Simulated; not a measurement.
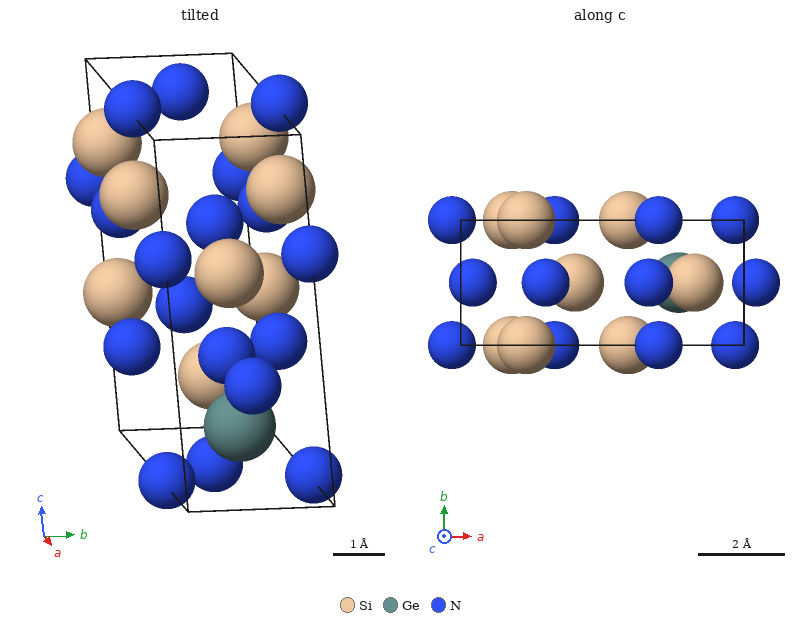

A spheres-only rendering, viewed slightly off an axis and along the c axis. One conventional unit cell is framed, with atoms on its boundary repeated.

Si5GeN8, space group Pm (No. 6), a = 7.661 Å, b = 2.934 Å, c = 7.684 Å, α = 90.00°, β = 119.81°, γ = 90.00°. Source of the structure: a structure type filled with these elements by a generator (whether the compound takes this form wasn't checked). Earlier steps of the study may have refined or changed the cell and positions. The program was used for an electronic-structure calculation on it.

This one geometry was computed with an electronic-structure code (DFT, plane waves, PAW) at five levels of theory: HSE06, r2SCAN, PBE0, PBE with spin-orbit coupling and PBE. It was relaxed beforehand with r2SCAN.

> Which level gives the highest pressure at this volume, and what does that say about its equilibrium volume?

Highest: PBE with spin-orbit coupling (5.8 GPa) and PBE (5.8 GPa), which points to the largest equilibrium volume. Lowest, with the smallest volume: HSE06 (-0.7 GPa) and PBE0 (-0.8 GPa). Levels within 0.5 GPa of each other can't be told apart.

> How does the band gap change with the level of theory?

PBE with spin-orbit coupling: a gap of 4.13 eV, indirect; PBE: a gap of 4.13 eV, indirect; r2SCAN: a gap of 4.68 eV, indirect; HSE06: a gap of 5.63 eV, indirect; PBE0: a gap of 6.39 eV, indirect.

> Collect the results in a table.

| level | cutoff (eV) | k-mesh of the run's cell | gap (eV) | pressure (GPa) |
| --- | --- | --- | --- | --- |
| HSE06 | 420 | 2×6×2 | 5.63 | -0.7 |
| r2SCAN | 500 | 4×8×4 | 4.68 | 0.0 |
| PBE0 | 420 | 2×6×2 | 6.39 | -0.8 |
| PBE with spin-orbit coupling | 420 | 4×8×4 | 4.13 | 5.8 |
| PBE | 420 | 4×8×4 | 4.13 | 5.8 |

Gaps are taken on the k-mesh, the band path or extra points of each run.

Timing: 5 timed runs behind this (inputs of 14 atoms) took 9.3 to 57 s of wall time each (median 14 s), on one NVIDIA H100 GPU, with 2 threads of AMD EPYC 7R13 (Zen 3). Of these: PBE band structure, 9.3 s; r2SCAN single point, 12 s; HSE06 single point, 50 s; PBE0 single point, 57 s. This isn't a like-for-like benchmark. The hosts were shared, and the program was a development build.
